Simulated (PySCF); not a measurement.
## Run report: C$_{8}$H$_{16}$F$_{2}$, NMR shielding calculation

The run: NMR shielding calculation of C$_{8}$H$_{16}$F$_{2}$, SMILES CC(C)CCCCC(F)F. Method and program: GIAO B3LYP/6-31G* NMR shielding, non-relativistic, gas phase (PySCF 2.14.0).

The geometry comes from this level: GFN2-xTB. Figures and captions count atoms from 1; the log counts them from 0 in places.

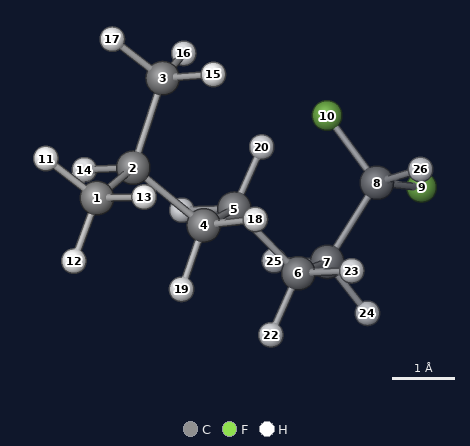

The input geometry (ball-and-stick view, seen at a tilt; atoms are numbered from 1 in the order of the input). Bond lengths as drawn: C–C 1.52 to 1.53 Å, C–F 1.36 Å and C–H 1.09 to 1.10 Å.

**Key numbers**

- outcome: converged
- total energy: −514.172940 hartree
- HOMO: −8.24 eV
- LUMO: 2.27 eV
- dipole moment: 1.93 D
- isotropic shielding, C: 73.2 to 169.7 ppm
- isotropic shielding, F: 310.0 to 314.8 ppm
- isotropic shielding, H: 26.3 to 32.0 ppm
- hardware: 1 CPU thread, shared host
- wall time: 29 s
- peak memory: 0.86 GiB

**The input**
```
{"job": {"xc": "B3LYP", "basis": "6-31G*", "kind": "nmr", "pop": false}, "charge": 0, "multiplicity": 1}
C     -3.347587    -0.804252     0.109858
C     -2.096860     0.010738    -0.215729
C     -2.225667     1.415155     0.369026
C     -0.853229    -0.713520     0.311465
C      0.461368    -0.097435    -0.162873
C      1.658451    -0.938630     0.277434
C      2.992240    -0.402489    -0.240900
C      3.368219     0.941048     0.361961
F      4.696259     1.179631     0.201280
F      2.737647     1.970463    -0.255893
H     -4.235991    -0.313781    -0.280887
H     -3.285961    -1.798451    -0.327144
H     -3.460122    -0.909577     1.186877
H     -2.011300     0.093447    -1.305106
H     -2.263992     1.370384     1.455612
H     -1.387549     2.041885     0.077008
H     -3.139157     1.887478     0.014637
H     -0.878332    -0.718557     1.403859
H     -0.889559    -1.753844    -0.022467
H      0.559211     0.912511     0.233658
H      0.454099    -0.027401    -1.252769
H      1.533725    -1.957195    -0.096253
H      1.688207    -0.989505     1.368690
H      3.795147    -1.097896     0.011607
H      2.961319    -0.292866    -1.326745
H      3.148370     1.015272     1.438832
```

The first line tells a small driver script what to run in PySCF; the rest is the geometry in Å.

Launch command:
```bash
OMP_NUM_THREADS=1 python <driver script> task.json out
```

**What the program printed**
```
coarse grid: 20784 points
cycle   1  E = -514.0634699806  dE =  9.016e-01  |g| = 8.838e-01  |ddm| = 4.273e+00
cycle   2  E = -513.9478596829  dE =  1.156e-01  |g| = 1.218e+00  |ddm| = 1.696e+00
cycle   3  E = -514.2233296360  dE = -2.755e-01  |g| = 1.027e-01  |ddm| = 9.578e-01
cycle   4  E = -514.2254130659  dE = -2.083e-03  |g| = 3.523e-02  |ddm| = 1.152e-01
cycle   5  E = -514.2256907075  dE = -2.776e-04  |g| = 5.320e-03  |ddm| = 3.583e-02
cycle   6  E = -514.2256967993  dE = -6.092e-06  |g| = 1.711e-03  |ddm| = 7.177e-03
final grid: 198824 points
cycle   7  E = -514.1729104442  dE = -5.880e-05  |g| = 1.109e-02  |ddm| = 3.457e-02
cycle   8  E = -514.1728926291  dE =  1.782e-05  |g| = 1.457e-02  |ddm| = 2.414e-02
cycle   9  E = -514.1729393493  dE = -4.672e-05  |g| = 1.083e-03  |ddm| = 1.341e-02
cycle  10  E = -514.1729395615  dE = -2.122e-07  |g| = 2.618e-04  |ddm| = 9.954e-04
cycle  11  E = -514.1729395748  dE = -1.337e-08  |g| = 4.415e-05  |ddm| = 2.657e-04
cycle  12  E = -514.1729395752  dE = -4.168e-10  |g| = 1.811e-05  |ddm| = 6.786e-05
```

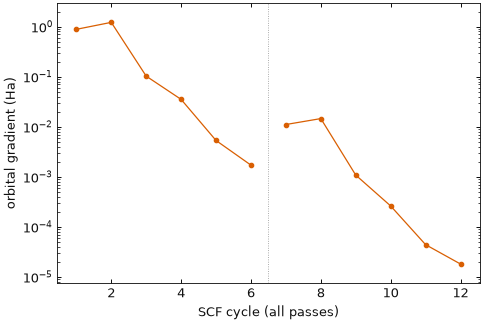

Convergence of the self-consistent field: orbital gradient against the SCF cycle. The dotted line marks the change from a coarse to the final integration grid. The first 6 cycles use a coarse grid, the final grid takes over at cycle 7, and the field converges after 12 cycles in all.

```
converged SCF energy = -514.1729395752

GIAO shielding tensors (ppm)
atom      isotropic    diamagn.    paramagn.     s11        s22        s33       span
  0 C      166.109     246.415     -80.306    146.819    160.905    190.602     43.783
  1 C      159.871     239.406     -79.535    151.239    160.520    167.855     16.617
  2 C      169.689     248.355     -78.666    156.616    163.329    189.121     32.506
  3 C      149.666     245.401     -95.735    131.915    143.321    173.761     41.846
  4 C      160.894     247.595     -86.700    141.014    165.281    176.388     35.374
  5 C      162.212     246.613     -84.401    151.732    159.696    175.207     23.475
  6 C      155.032     244.027     -88.996    142.568    155.017    167.510     24.943
  7 C       73.164     243.439    -170.275     55.146     78.055     86.291     31.145
  8 F      310.024     461.264    -151.240    209.449    340.427    380.196    170.747
  9 F      314.772     477.633    -162.861    229.106    337.144    378.067    148.961
 10 H       31.372      29.413       1.959     27.214     29.234     37.667     10.453
 11 H       31.398      30.024       1.375     27.247     29.696     37.251     10.004
 12 H       31.667      30.128       1.539     28.791     29.900     36.310      7.519
 13 H       30.714      31.750      -1.035     27.457     29.932     34.754      7.297
 14 H       31.959      31.891       0.068     29.308     29.905     36.665      7.357
 15 H       31.013      32.197      -1.184     25.731     31.343     35.965     10.234
 16 H       31.432      30.847       0.585     27.341     29.400     37.553     10.212
 17 H       31.301      33.799      -2.498     27.677     32.616     33.610      5.933
 18 H       30.968      33.489      -2.521     25.823     33.111     33.970      8.147
 19 H       30.347      35.150      -4.803     23.699     32.379     34.964     11.265
 20 H       31.309      34.343      -3.034     26.616     32.989     34.322      7.706
 21 H       30.893      32.036      -1.143     25.808     31.559     35.312      9.504
 22 H       30.972      32.662      -1.689     26.631     31.435     34.850      8.219
 23 H       30.540      27.650       2.890     25.609     30.441     35.568      9.959
 24 H       30.558      29.707       0.852     27.708     30.138     33.829      6.121
 25 H       26.279      28.752      -2.472     23.681     26.647     28.511      4.831
```

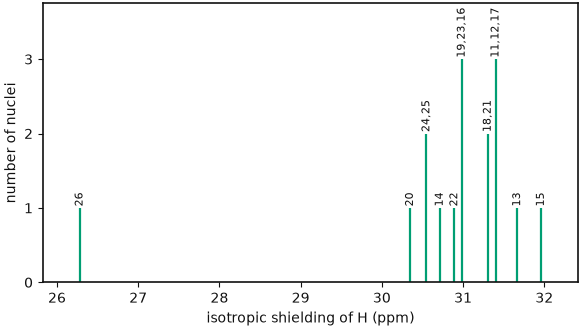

Isotropic shieldings of the hydrogen nuclei in this fixed geometry, labelled by atom number; shielding grows to the right, so chemical shift grows to the left. The least shielded is H26 (26.3 ppm), the most shielded H15 (32.0 ppm).

Hardware: one thread of Arm Neoverse V2. The machine was shared with other jobs.
